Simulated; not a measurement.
# SnO2 (2H monolayer): the gap up the ladder of methods, part 2 of 2

Wanted: a ladder of band gaps for SnO2 (2H monolayer), cheapest first.

Density functionals, hybrids and G0W0, plane waves, PAW. Known limits of the many-body steps: not at the basis limit; coarse mesh for a sheet; no spin-orbit coupling.

So far. Step 5 (HSE06 on the 6×6×1 mesh): The gap stands +1.34 eV against PBEsol. Step 6 (PBE0 on the 6×6×1 mesh): The gap stands +2.07 eV against PBEsol.

In doubt: masses and optical values from hybrid runs of this build are listed as unsure (step 8), which bears on the screening that GW takes from such a start.

## Step 7: G0W0@PBEsol, 6×6×1 mesh, 442 empty bands, screening to 90 eV, PAW set soft_1 files

Now the one-shot GW correction: screening in the RPA, then the self-energy of the levels asked for. This step takes PAW set soft_1 files.

This step: G0W0 on PBEsol, plane waves, PAW; PAW set soft_1.

input.yaml reads:

```yaml
crystal:
  lattice:
    - [3.0633657874, 0.0, 0.0]
    - [-1.5316828937, 2.652952593, 0.0]
    - [0.0, 0.0, 28.1]
  atoms:
    - { symbol: Sn, position: [0.3333333333, 0.6666666667, 0.5] }
    - { symbol: O, position: [0.6666666667, 0.3333333333, 0.5434533073] }
    - { symbol: O, position: [0.6666666667, 0.3333333333, 0.4565466927] }
  periodic: [true, true, false]
kpoints:
  mp_grid: { grid: [6, 6, 1] }
hamiltonian:
  xc: pbesol
  pseudopotentials: { kind: paw, paw: { folder: soft_1 }, xc_functional: pbe }
scf:
  occupations: { method: fixed }
  convergence: { dr2_threshold: 1.0e-10 }
gw:
  n_empty_bands: 442
  ecut_chi: 90.0
  qp_bands: [v2, c2]
  qp_kpoints: band_edges
  screening: { model: contour_deformation }
```

Started as:

```bash
dft run input.yaml --threads 8 --pin off --max-ram 17510MiB --backend cpu --events-out ev --progress --plain --runs-dir out
```

Numbers of over 12 decimals in the logs are rounded to 6 here.

Output:

```text
[...]
Crystal: 3 atoms, lattice volume = 228.368 Å³
Basis set: ecut = 420 eV, 4437 PW (Γ)
Bands: 17, of which v1, the nominal top of the filled ones, is band 13 counted from 1 (12 counted from 0)
Symmetry: 12 space group operations
[...]
k-points: 7 of 36 (time reversal used)
[...]
5    15     -3.2954   -12.4026    -4.0337   -17.7767  0.7528    -1.8448    -1.9551  root ?
     6    12    -10.5024   -24.8897     4.3360   -19.7317  0.7060   -11.3693   -11.3244  root *
     6    13     -8.5085   -26.4270     4.8016   -20.8618  0.6936    -9.2970    -9.2721  root *
     6    14     -3.6554   -12.0263    -3.7674   -17.0836  0.7511    -2.2738    -2.3654  root *
     6    15     -3.5773   -15.3186    -3.9555   -20.8137  0.7392    -1.8690    -2.0377  root * ?
[key lines of the parts left out:]
SCF converged after 10 iterations
Free energy (F): -7069.608111 eV
Fermi energy:    -8.508514 eV
```

The job ended after 1.8 min (8 threads of Arm Neoverse V2, shared host; peak memory 5.5 GiB).

Numbers from this step:

| Quantity | Value |
| --- | --- |
| bands summed | 455 |
| plane waves in the screening matrix | 457 |
| G0W0 gap on the mesh | 2.496 eV |
| k of the valence top | 0.3333, 0.3333, 0 |
| k of the conduction bottom | 0, 0, 0 |
| starting gap on the mesh | 0.6913 eV |
| least direct G0W0 gap on the computed points | 3.240 eV |

The gap on the mesh goes from 0.69 eV to 2.50 eV, a correction of +1.80 eV. Between the two edge states, bare exchange in place of the xc potential would open the gap by 8.45 eV, and correlation takes back 6.65 eV.

## Step 8: G0W0@HSE06, 6×6×1 mesh, 205 empty bands, screening to 54 eV, PAW set soft_1 files

The same correction from a different start measures what one shot leaves open. Bands and cutoff are not those of the step before, so part of the change comes from them.

This step: G0W0 on HSE06, plane waves, PAW; PAW set soft_1.

input.yaml, the sections that differ from step 7:

```yaml
hamiltonian:
  xc: hse06
  pseudopotentials: { kind: paw, paw: { folder: soft_1 } }
scf:
  occupations: { method: fixed }
gw:
  n_empty_bands: 205
  ecut_chi: 54.0
  qp_bands: [v2, c2]
  qp_kpoints: band_edges
  screening: { model: contour_deformation }
# crystal, kpoints: as in step 7
```

Output:

```text
[...]
Crystal: 3 atoms, lattice volume = 228.368 Å³
Basis set: ecut = 420 eV, 4437 PW (Γ)
Bands: 17, of which v1, the nominal top of the filled ones, is band 13 counted from 1 (12 counted from 0)
Symmetry: 12 space group operations
[...]
k-points: 7 of 36 (time reversal used)
[...]
1    14     -6.3980   -14.2724    -2.0996   -17.8224  0.8118    -4.9168    -4.9475  root
     1    15     -0.9206    -7.8215    -3.1869   -12.0202  0.8381     0.0864     0.0912  root
[...]
6    12    -11.7169   -24.9690     3.8678   -20.9490  0.7596   -11.8696   -11.8691  root
     6    13     -9.7586   -26.5307     4.2685   -22.2345  0.7612    -9.7862    -9.7862  root
     6    14     -3.2312   -11.3859    -3.1841   -15.9415  0.8115    -1.8257    -1.8597  root
     6    15     -2.9264   -14.7252    -3.2272   -19.6932  0.8046    -1.1185    -1.1856  root
[key lines of the parts left out:]
Free energy (F): -7160.481999 eV
Fermi energy:    -9.758564 eV
```

Elapsed: 66 s, on 8 threads; peak memory 2.4 GiB; 7.8 min of CPU time.

This step gave:

* bands summed: 218
* plane waves in the screening matrix: 195
* G0W0 gap on the mesh: 3.348 eV
* k of the valence top: 0.3333, 0.3333, 0
* k of the conduction bottom: 0, 0, 0
* starting gap on the mesh: 2.028 eV
* least direct G0W0 gap on the computed points: 3.944 eV

Against the run with 6×6×1 mesh, 442 empty bands, screening to 90 eV, PAW set soft_1 files on PBEsol, the gap moves by +0.85 eV, while the start moved by +1.34 eV.

## Step 9: All levels together

Times are wall times on 8 threads of Arm Neoverse V2, shared host, good to a factor of about two. G0W0 rows are gaps on the mesh, lowered by the amount that the mesh misses the start's edges, a rough step that assumes the same correction there, and left as they are where G0W0 moved an edge. Each GW time includes its own self-consistent start, and the row with a band path holds that path's cost.

```
      level   mesh  empty bands, cutoff  gap (eV)  least direct gap (eV)     time
     PBEsol  9×9×1                    -      0.69                   1.42    1.7 s
 PBEsol+SOC  9×9×1                    -      0.69                   1.42    9.7 s
     r2SCAN  9×9×1                    -      1.11                   1.84    2.7 s
      HSE06  6×6×1                    -      2.03                   2.71     13 s
       PBE0  6×6×1                    -      2.76                   3.43     12 s
G0W0@PBEsol  6×6×1           442, 90 eV      2.50                      -  1.8 min
 G0W0@HSE06  6×6×1           205, 54 eV      3.35                      -     66 s
```

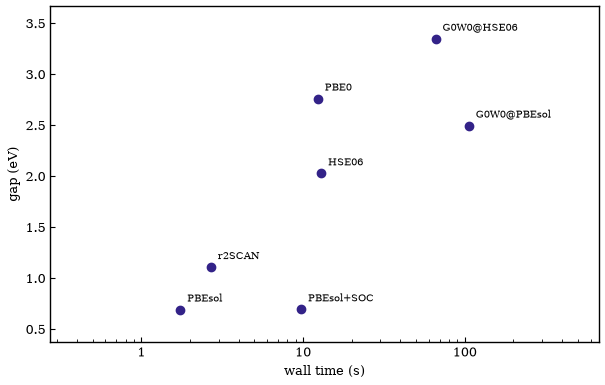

Gap against wall time for each level.

## Step 10: Outcome

```
PBEsol           : 0.69 eV
PBEsol+SOC       : 0.69 eV
r2SCAN           : 1.11 eV
HSE06            : 2.03 eV
PBE0             : 2.76 eV
G0W0@PBEsol      : 2.50 eV (455 bands)
G0W0@HSE06       : 3.35 eV (218 bands)
how G0W0 is read : gap on the mesh, lowered by the amount that the mesh misses the start's edges, a rough step that assumes the same correction there
known limits     : not at the basis limit; coarse mesh for a sheet; no spin-orbit coupling
```

What this shows: No functional comes within 0.25 eV of G0W0@PBEsol. Of the functionals, PBE0 lies nearest G0W0@PBEsol (+0.27 eV), at 0.12 times its time. The G0W0 values span 0.85 eV over their starting points, which themselves span 1.34 eV; the highest and lowest are at different counts of bands, so the spread is not like for like. PBE0 lies 0.73 eV above HSE06, from the long-range exchange that HSE06 screens away. Spin-orbit coupling changes the PBEsol gap by +0.002 eV; only rows marked SOC hold it. The G0W0 rows differ in bands and cutoff, so their differences hold a basis part of either sign. Bands and cutoff are finite, so the gap is not at the basis limit. The miss can reach some tenths of an eV and take either sign; the mesh is an error of its own. The mesh in the plane is coarse for a sheet; gap and any exciton binding can still move on denser ones.

[Paths, hosts, dates, memory and timing lines, banners, echoed tables and standing remarks are left out of the program output.]

[Logs are printed without paths, hosts, clocks, repeated set-up lines and the standing remarks that a program may print on its own settings, such as how far it seeks lower states.]

[Runs of the session that timed out or met a known fault of the program may be left out.]

[Cells called generated may have been cut or substituted from an entry of the Crystallography Open Database or the Materials Project.]

[Hosts, paths, dates, database ids (printed as entryN), source tags and the programs' standing remarks are cut or masked in the printed files.]
